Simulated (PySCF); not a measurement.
**C6H10N2 (SMILES C=CN1C[C@H](C)C=N1): density, localisation and related maps**

The calculation's input:

```
{"job": {"kind": "nmr", "xc": "PBE0", "basis": "pcSseg-1"}, "charge": 0, "multiplicity": 1}
C      2.986378     0.188992    -0.500935
C      2.235705    -0.157397     0.541990
N      0.882528    -0.329411     0.522414
C      0.019683    -0.153747    -0.645670
C     -1.390141    -0.402399    -0.079305
C     -2.318030     0.805726    -0.194492
C     -1.050514    -0.715417     1.361702
N      0.193194    -0.645802     1.624720
H      2.576214     0.368841    -1.478344
H      4.048416     0.301583    -0.394241
H      2.661080    -0.335346     1.519278
H      0.133339     0.859284    -1.043961
H      0.300011    -0.871371    -1.422326
H     -1.869170    -1.263733    -0.555981
H     -1.873465     1.673592     0.288399
H     -2.503629     1.044159    -1.239563
H     -3.270570     0.593861     0.285702
H     -1.769790    -0.955098     2.118978
```

Launched as:

```sh
OMP_NUM_THREADS=1 python probes_run.py task.json out
```

Geometry: GFN2-xTB.

These are results of PySCF, PBE0/pcSseg-1, SCF density, gas phase, non-relativistic, not measurements.

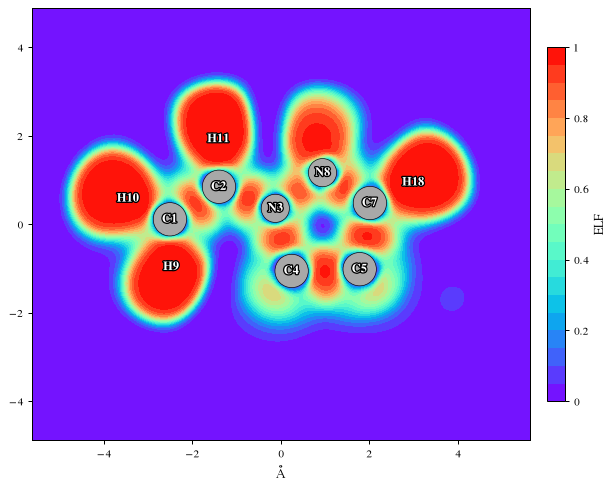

Figure 1. Electron localisation function on the plane of atoms N3, N8 and C7. Grey discs cover the atomic cores.

**What do the fields say about this system?**

- Atoms in the plane: C, N and H.
- C–N (1.27 Å): the ELF peaks at about 0.90 between the atoms, as expected for a covalent bond.
- C–C (1.33 Å): the ELF peaks at about 0.95 between the atoms; a multiple bond.
- N–N (1.34 Å): the ELF peaks at about 0.90 between the atoms; a covalent bond.
- C–H (1.07 Å): the ELF climbs to about 1 towards the hydrogen, as it does in any bond to H: a covalent bond by its length.
- C–N (1.36 Å): the ELF peaks at about 0.95 between the atoms (a covalent bond).
- The ELF also peaks beside N8, away from the bonds: lone-pair regions.

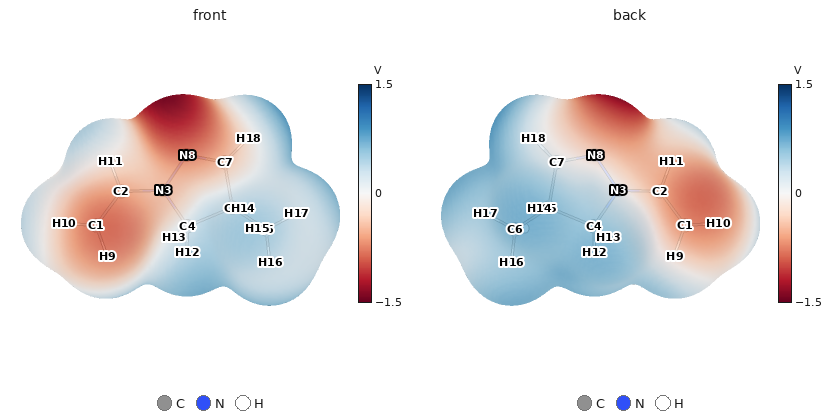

Figure 2. The electrostatic potential painted on the density surface at 0.001 e/bohr³, seen from the front and from behind; the colour scale runs from red (negative) to blue (positive).

**Which sites attract a positive test charge, and which a negative one?**

A positive charge is drawn to the negative regions and a negative charge to the positive ones. The most negative region (about −1.4 V) lies over N8, the most positive (about +0.8 V) over H18. N8 is a likely acceptor of a hydrogen bond.

Cost: the PBE0/pcSseg-1 NMR shielding run behind this (18 atoms in its input) took 35 s of wall time on one thread of Intel Xeon Platinum 8488C, with a peak memory of 0.75 GiB. The host was shared, so the time is rough.
